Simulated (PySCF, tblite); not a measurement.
# C₂H₃FO₂: metal-cation adducts

Aim: compute the metal-cation adducts of C₂H₃FO₂ (`O=COCF`).

Programs: tblite 0.8.0 and PySCF 2.14.0, with routines of our own; each step states its level. All values are computed. Atoms count from 0.

2 further runs of the same task are left out: 2 that didn't finish.

### 1 The system as given

8 atoms, charge 0, multiplicity 1; geometry from: start built from the parent or by distance geometry.

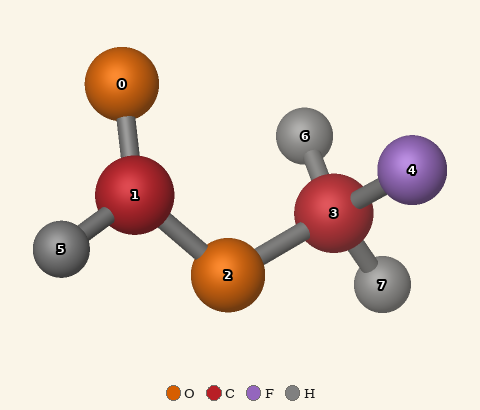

The starting geometry (oxygen orange, carbon red, fluorine purple, hydrogen grey).

### 2 Optimising the geometry with GFN2-xTB

Job settings and geometry (Å):

```
{"job": {"kind": "relax", "xc": "GFN2-xTB", "basis": "xTB"}, "charge": 0, "multiplicity": 1}
O      1.358300     1.058700     0.591800
C      1.301100    -0.036100     0.068200
O      0.233400    -0.766900    -0.242300
C     -1.009500    -0.052100    -0.059800
F     -1.277700     0.619500    -1.165500
H      2.198800    -0.636400    -0.159600
H     -0.994200     0.623900     0.804200
H     -1.792100    -0.791800     0.113900
```

The run is started by

```
OMP_NUM_THREADS=1 python redox_run.py task.json out
```

The driver reads the jobs from task.json and runs them one after another.

Standard output:

```text
step      E/eV     max force
  0    -507.80544    2.078
  1    -507.87216    2.449
  2    -507.90945    0.590
  3    -507.91694    0.256
  4    -507.92277    0.167
  5    -507.92563    0.139
  6    -507.92710    0.109
  7    -507.92789    0.065
  8    -507.92831    0.046
  9    -507.92851    0.047
 10    -507.92868    0.048
 11    -507.92893    0.055
 12    -507.92929    0.074
 13    -507.92965    0.060
 14    -507.92984    0.030
 15    -507.92991    0.025
 16    -507.92995    0.022
 17    -507.93000    0.023
 18    -507.93005    0.017
 19    -507.93007    0.015
 20    -507.93008    0.016
 21    -507.93010    0.018
 22    -507.93014    0.021
 23    -507.93018    0.022
 24    -507.93022    0.023
 25    -507.93027    0.020
 26    -507.93032    0.027
 27    -507.93037    0.026
 28    -507.93040    0.017
 29    -507.93042    0.012
 30    -507.93044    0.012
 31    -507.93046    0.018
 32    -507.93049    0.023
 33    -507.93055    0.023
 34    -507.93061    0.023
 35    -507.93068    0.027
 36    -507.93075    0.025
 37    -507.93079    0.020
 38    -507.93082    0.017
 39    -507.93084    0.012
 40    -507.93085    0.007
```

The steps of the relaxation: (not every step is listed)

| step | energy from step 0 (eV) | largest force (eV/Å) |
| --- | --- | --- |
| 0 | 0.0000 | 2.0775 |
| 1 | -0.0667 | 2.4486 |
| 2 | -0.1040 | 0.5897 |
| 3 | -0.1115 | 0.2556 |
| 4 | -0.1173 | 0.1668 |
| 5 | -0.1202 | 0.1394 |
| 6 | -0.1217 | 0.1094 |
| 7 | -0.1225 | 0.0654 |
| 8 | -0.1229 | 0.0465 |
| 10 | -0.1232 | 0.0477 |
| 12 | -0.1239 | 0.0744 |
| 14 | -0.1244 | 0.0297 |
| 16 | -0.1245 | 0.0221 |
| 18 | -0.1246 | 0.0168 |
| 20 | -0.1246 | 0.0161 |
| 22 | -0.1247 | 0.0209 |
| 24 | -0.1248 | 0.0233 |
| 26 | -0.1249 | 0.0266 |
| 28 | -0.1250 | 0.0168 |
| 30 | -0.1250 | 0.0121 |
| 32 | -0.1251 | 0.0229 |
| 34 | -0.1252 | 0.0234 |
| 35 | -0.1252 | 0.0267 |
| 36 | -0.1253 | 0.0245 |
| 37 | -0.1254 | 0.0203 |
| 38 | -0.1254 | 0.0172 |
| 39 | -0.1254 | 0.0123 |
| 40 | -0.1254 | 0.0073 |

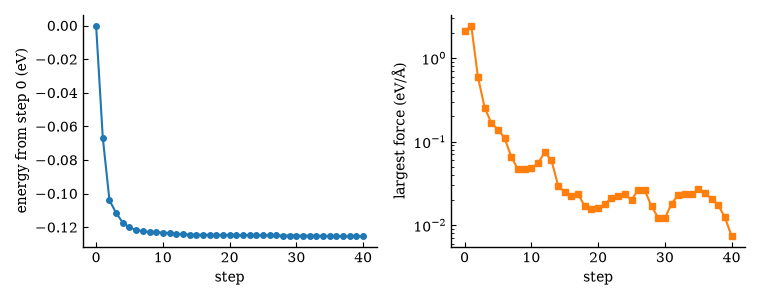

Energy and force, step by step.

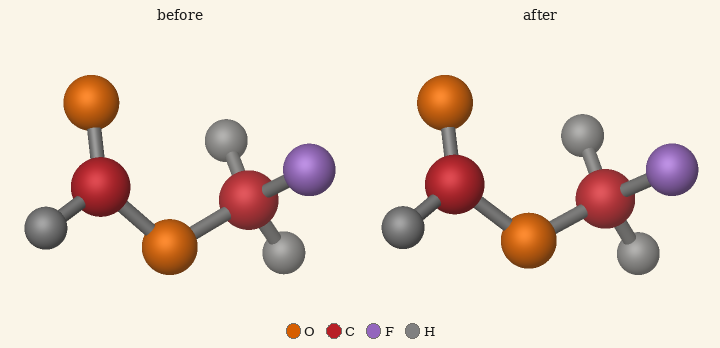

The geometry before (left) and after (right).

Close pairs (by a distance rule), those that changed most:

```csv
bond,before (Å),after (Å),change (Å)
O2–C3,1.445,1.398,-0.047
C3–F4,1.321,1.359,+0.038
O0–C1,1.215,1.189,-0.026
C1–O2,1.331,1.340,+0.010
C3–H7,1.091,1.095,+0.004
C1–H5,1.104,1.100,-0.003
C3–H6,1.097,1.099,+0.002
```

The next job starts from the end point, and lists it.

### 3 Infrared spectrum with GFN2-xTB

Job settings and geometry (Å):

```
{"job": {"kind": "ir", "xc": "GFN2-xTB", "basis": "xTB"}, "charge": 0, "multiplicity": 1}
O      1.372315     1.020223     0.645463
C      1.326285    -0.036405     0.102826
O      0.217789    -0.697669    -0.258390
C     -1.011042    -0.061398    -0.057658
F     -1.365325     0.605064    -1.187944
H      2.195300    -0.653692    -0.170344
H     -0.951526     0.676576     0.754371
H     -1.765682    -0.833874     0.122546
```

Standard output:

```text
mode    cm-1     km/mol
  1      59.5      5.72
  2     258.3     14.09
  3     293.3     20.16
  4     522.9     33.83
  5     724.4      9.22
  6     938.0     14.79
  7     965.4     22.98
  8    1030.0    222.27
  9    1079.6     44.20
 10    1118.0    267.81
 11    1227.6      2.66
 12    1313.4      3.62
 13    1335.5     20.71
 14    1392.1      3.66
 15    1811.1    438.87
 16    2864.7     62.55
 17    2918.1     13.03
 18    2962.7      9.80
ZPE 136.462  H(298)-E 152.275  G(298)-E 62.066 kJ/mol  S 302.56 J/(mol K)
```

Which atoms move in the most intense modes:

```csv
cm⁻¹,km/mol,atoms
523,33.8,"O2 45 %, F4 32 %"
965,23.0,"C3 38 %, C1 22 %, H5 14 %, O2 12 %"
1030,222.3,"C3 55 %, F4 32 %"
1080,44.2,"C3 34 %, H6 22 %, O2 18 %, H7 14 %"
1118,267.8,"O2 45 %, C1 26 %, C3 10 %"
1336,20.7,H5 85 %
1811,438.9,"C1 58 %, O0 40 %"
2865,62.5,H5 93 %
```

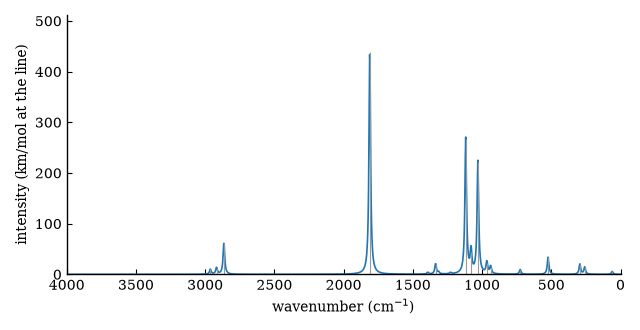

The infrared spectrum from these modes, unscaled. Lines are broadened to a width of 14 cm⁻¹ (Lorentzian).

### 4 Geometry optimisation at B3LYP/6-31G*

The job, as its differences from that of step 3:

```diff
@@ -1,2 +1,2 @@
-{"job": {"kind": "ir", "xc": "GFN2-xTB", "basis": "xTB"}, "charge": 0, "multiplicity": 1}
+{"job": {"xc": "B3LYP", "basis": "6-31G*", "grid": 1, "kind": "geom"}, "charge": 0, "multiplicity": 1}
 O      1.372315     1.020223     0.645463
```

Standard output:

```text
step   0  E = -328.28748966  max force = 0.023198
step   1  E = -328.28880131  max force = 0.003801
step   2  E = -328.28888872  max force = 0.000887
step   3  E = -328.28890483  max force = 0.000492
step   4  E = -328.28891068  max force = 0.000741
step   5  E = -328.28891701  max force = 0.000576
step   6  E = -328.28892304  max force = 0.000121
optimisation converged
```

Wall time 21 s (1 thread of Intel Xeon at 2.70GHz, shared host).

Relaxation path:

```
step  energy from step 0 (eV)  largest force component (eV/Å)
   0                   0.0000                          1.1929
   1                  -0.0357                          0.1955
   2                  -0.0381                          0.0456
   3                  -0.0385                          0.0253
   4                  -0.0387                          0.0381
   5                  -0.0388                          0.0296
   6                  -0.0390                          0.0062
```

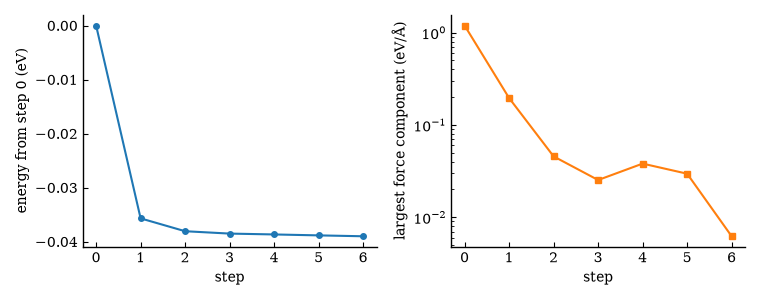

Energy and force, step by step.

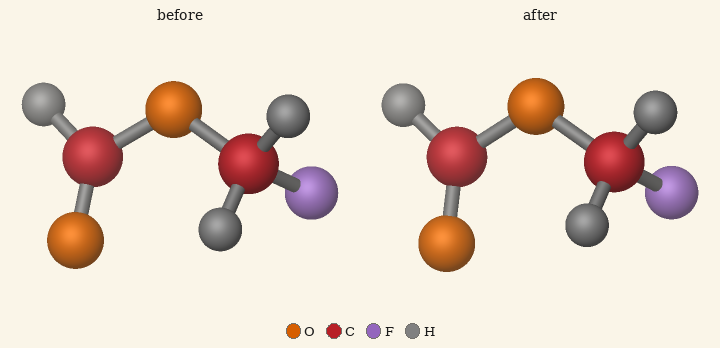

The geometry before (left) and after (right).

Distances of close pairs at the start and the end, largest changes first:

| bond | before (Å) | after (Å) | change (Å) |
| --- | --- | --- | --- |
| C1–O2 | 1.340 | 1.360 | +0.020 |
| O2–C3 | 1.398 | 1.417 | +0.018 |
| O0–C1 | 1.189 | 1.202 | +0.013 |
| C3–H6 | 1.099 | 1.091 | -0.007 |
| C3–F4 | 1.359 | 1.366 | +0.007 |
| C3–H7 | 1.095 | 1.091 | -0.004 |
| C1–H5 | 1.100 | 1.099 | -0.001 |

The next job starts from the end point, and lists it.

```
                         at the end point                 value
  point group (found at 0.08 Å tolerance)                    C1
rotational constants (GHz, main isotopes)  11.228, 3.778, 3.208
                        dipole moment (D)                  2.12
```

### 5 Single point (C2H3FO2): PBE0-D3(BJ)/def2-TZVP

Geometry: B3LYP/6-31G*.

Job settings and geometry (Å):

```
{"job": {"kind": "sp", "xc": "PBE0", "basis": "def2-TZVP", "d3": "d3bj", "grid": 2}, "charge": 0, "multiplicity": 1}
O      1.346842     1.113112     0.507999
C      1.327008    -0.021702     0.113777
O      0.214567    -0.745119    -0.184412
C     -1.025718    -0.071633    -0.063305
F     -1.284027     0.626439    -1.208875
H      2.209265    -0.655496    -0.054981
H     -1.000187     0.623111     0.778035
H     -1.773324    -0.857351     0.057418
```

Standard output:

```text
coarse grid: 7296 points
cycle   1  E = -327.9352395042  dE =  7.879e-01  |g| = 9.608e-01  |ddm| = 2.139e+00
cycle   2  E = -327.5219833652  dE =  4.133e-01  |g| = 1.788e+00  |ddm| = 1.498e+00
cycle   3  E = -328.0830600824  dE = -5.611e-01  |g| = 2.970e-01  |ddm| = 1.127e+00
cycle   4  E = -328.0977336766  dE = -1.467e-02  |g| = 8.588e-02  |ddm| = 1.825e-01
cycle   5  E = -328.0989114076  dE = -1.178e-03  |g| = 1.530e-02  |ddm| = 4.188e-02
cycle   6  E = -328.0989455953  dE = -3.419e-05  |g| = 7.072e-03  |ddm| = 9.642e-03
cycle   7  E = -328.0989536474  dE = -8.052e-06  |g| = 1.418e-03  |ddm| = 3.612e-03
final grid: 72552 points
cycle   8  E = -328.1003635874  dE = -3.890e-05  |g| = 1.236e-02  |ddm| = 3.231e-02
cycle   9  E = -328.1003223676  dE =  4.122e-05  |g| = 1.976e-02  |ddm| = 1.407e-02
cycle  10  E = -328.1003880001  dE = -6.563e-05  |g| = 2.436e-03  |ddm| = 9.548e-03
cycle  11  E = -328.1003890124  dE = -1.012e-06  |g| = 5.204e-04  |ddm| = 1.353e-03
cycle  12  E = -328.1003890540  dE = -4.160e-08  |g| = 1.795e-04  |ddm| = 3.458e-04
cycle  13  E = -328.1003890606  dE = -6.572e-09  |g| = 3.517e-05  |ddm| = 1.085e-04
converged SCF energy = -328.1003890606
```

It took 8.8 s on 1 thread of Intel Xeon at 2.70GHz, shared host; peak memory 0.6 GiB.

### 6 Relaxing the molecule with GFN2-xTB

This step treats C₂H₃AgFO₂+, `O=COCF.[Ag+]`.

Job settings and geometry (Å):

```
{"job": {"kind": "relax", "xc": "GFN2-xTB", "basis": "xTB"}, "charge": 1, "multiplicity": 1}
O      1.363100     1.107000     0.502700
C      1.316300    -0.013000     0.090800
O      0.232000    -0.752700    -0.181200
C     -1.028200    -0.057000    -0.083900
F     -1.287300     0.622600    -1.197500
H      2.198300    -0.657200    -0.063800
H     -0.999800     0.628900     0.767000
H     -1.761900    -0.848300     0.062400
Ag     2.215800     3.022100     1.213000
```

Standard output:

```text
step      E/eV     max force
  0    -601.86651    3.413
  1    -601.92672    2.536
  2    -601.98457    0.437
  3    -601.99083    0.180
  4    -601.99461    0.213
  5    -601.99664    0.130
  6    -601.99757    0.107
  7    -601.99879    0.115
  8    -602.00008    0.140
  9    -602.00144    0.125
 10    -602.00262    0.110
 11    -602.00372    0.104
 12    -602.00488    0.105
 13    -602.00623    0.121
 14    -602.00770    0.109
 15    -602.00950    0.168
 16    -602.01200    0.193
 17    -602.01509    0.169
 18    -602.01803    0.140
 19    -602.02009    0.105
 20    -602.02188    0.116
 21    -602.02450    0.169
 22    -602.02966    0.266
 23    -602.03935    0.375
 24    -602.04821    0.516
 25    -602.03965    0.760
 26    -602.06627    0.419
 27    -602.07358    0.250
 28    -602.08067    0.260
 29    -602.08408    0.137
 30    -602.08550    0.143
 31    -602.09171    0.178
 32    -602.09425    0.170
 33    -602.10140    0.315
 34    -602.10704    0.372
 35    -602.11414    0.364
 36    -602.12194    0.308
 37    -602.13171    0.354
 38    -602.14155    0.417
 39    -602.15455    0.388
 40    -602.15072    1.025
 41    -602.18707    0.645
 42    -602.20816    0.556
 43    -602.24979    0.622
 44    -602.27161    0.614
 45    -602.29805    0.556
 46    -602.33882    0.458
 47    -602.37017    0.260
 48    -602.37212    0.557
 49    -602.38016    0.258
 50    -602.38479    0.181
 51    -602.39152    0.188
 52    -602.40292    0.271
 53    -602.40949    0.282
 54    -602.41821    0.244
 55    -602.42578    0.233
 56    -602.43373    0.221
 57    -602.44016    0.230
 58    -602.44431    0.163
 59    -602.44748    0.195
 60    -602.45140    0.180
 61    -602.45778    0.162
 62    -602.46269    0.134
 63    -602.46566    0.075
 64    -602.46661    0.048
 65    -602.46690    0.045
 66    -602.46708    0.045
 67    -602.46728    0.051
 68    -602.46748    0.042
 69    -602.46766    0.053
 70    -602.46779    0.039
 71    -602.46790    0.035
 72    -602.46807    0.041
 73    -602.46841    0.056
 74    -602.46910    0.097
 75    -602.47015    0.141
 76    -602.47132    0.147
 77    -602.47294    0.081
 78    -602.47351    0.031
 79    -602.47361    0.023
 80    -602.47361    0.014
 81    -602.47363    0.003
```

The steps of the relaxation: (not every step is listed)

| step | energy from step 0 (eV) | largest force (eV/Å) |
| --- | --- | --- |
| 0 | 0.0000 | 3.4125 |
| 1 | -0.0602 | 2.5356 |
| 2 | -0.1181 | 0.4371 |
| 3 | -0.1243 | 0.1797 |
| 4 | -0.1281 | 0.2125 |
| 5 | -0.1301 | 0.1300 |
| 6 | -0.1311 | 0.1069 |
| 7 | -0.1323 | 0.1151 |
| 8 | -0.1336 | 0.1398 |
| 14 | -0.1412 | 0.1094 |
| 20 | -0.1554 | 0.1159 |
| 26 | -0.1998 | 0.4191 |
| 32 | -0.2277 | 0.1699 |
| 38 | -0.2750 | 0.4174 |
| 44 | -0.4051 | 0.6143 |
| 50 | -0.5183 | 0.1811 |
| 56 | -0.5672 | 0.2208 |
| 62 | -0.5962 | 0.1337 |
| 68 | -0.6010 | 0.0418 |
| 74 | -0.6026 | 0.0975 |
| 76 | -0.6048 | 0.1465 |
| 77 | -0.6064 | 0.0810 |
| 78 | -0.6070 | 0.0308 |
| 79 | -0.6071 | 0.0234 |
| 80 | -0.6071 | 0.0136 |
| 81 | -0.6071 | 0.0032 |

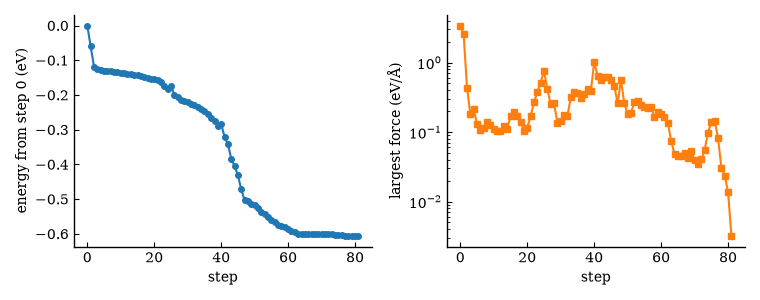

Energy and force, step by step.

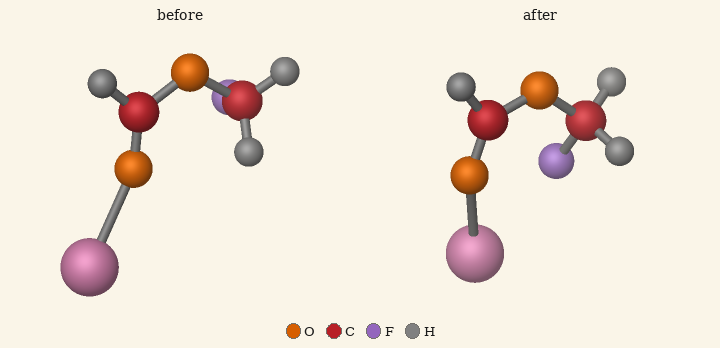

Before and after, at one scale.

Close pairs (by a distance rule), those that changed most:

| bond | before (Å) | after (Å) | change (Å) |
| --- | --- | --- | --- |
| C3–F4 | 1.330 | 1.382 | +0.052 |
| O0–Ag8 | 2.213 | 2.265 | +0.052 |
| O2–C3 | 1.443 | 1.401 | -0.042 |
| C1–O2 | 1.340 | 1.306 | -0.034 |
| O0–C1 | 1.194 | 1.212 | +0.018 |
| C3–H7 | 1.089 | 1.097 | +0.008 |
| C3–H6 | 1.093 | 1.100 | +0.007 |
| C1–H5 | 1.103 | 1.100 | -0.003 |

The final coordinates are the input of the step that follows.

### 7 Infrared spectrum with GFN2-xTB

Job settings and geometry (Å):

```
{"job": {"kind": "ir", "xc": "GFN2-xTB", "basis": "xTB"}, "charge": 1, "multiplicity": 1}
O      1.746680     0.866870     0.601048
C      1.443099    -0.258975     0.268901
O      0.263636    -0.701970    -0.075651
C     -0.902733     0.073289    -0.031259
F     -0.664565     1.360516    -0.473661
H      2.178520    -1.075423     0.209612
H     -1.289093     0.153425     0.995360
H     -1.628245    -0.386321    -0.713553
Ag     1.101006     3.020848     0.328690
```

Standard output:

```text
mode    cm-1     km/mol
  1      80.2     15.32
  2      93.3      4.41
  3     138.4     12.28
  4     178.1      5.52
  5     260.0      5.79
  6     350.0     51.35
  7     463.0     36.34
  8     777.3      4.50
  9     915.1     21.04
 10     939.4     25.25
 11     968.8    107.93
 12    1038.5     15.90
 13    1170.6      6.72
 14    1194.6    214.42
 15    1287.7      6.48
 16    1299.3     21.36
 17    1383.0     21.55
 18    1689.6    687.42
 19    2881.5      1.54
 20    2898.8      0.05
 21    2944.7     11.97
ZPE 137.282  H(298)-E 158.206  G(298)-E 50.840 kJ/mol  S 360.11 J/(mol K)
```

Which atoms move in the most intense modes:

```csv
cm⁻¹,km/mol,atoms
350,51.4,"O0 28 %, H5 21 %, C1 19 %, O2 14 %"
463,36.3,"F4 30 %, O2 26 %, O0 13 %, C1 13 %"
939,25.2,"C3 45 %, C1 18 %, O2 18 %"
969,107.9,"C3 52 %, F4 30 %"
1195,214.4,"O2 40 %, C1 25 %, H6 16 %"
1299,21.4,H5 65 %
1383,21.6,"H7 46 %, H6 46 %"
1690,687.4,"C1 60 %, O0 37 %"
```

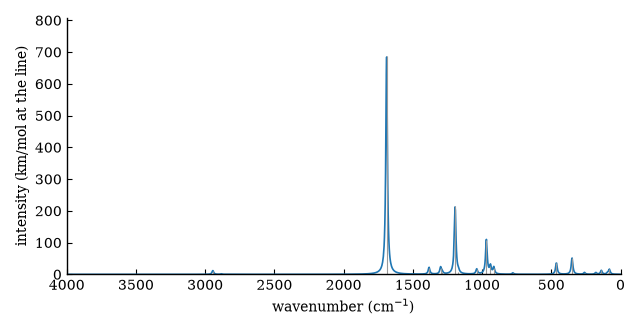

The infrared spectrum from these modes, unscaled. Lines are broadened to a width of 14 cm⁻¹ (Lorentzian).

(Continued in part 2 of 4.)
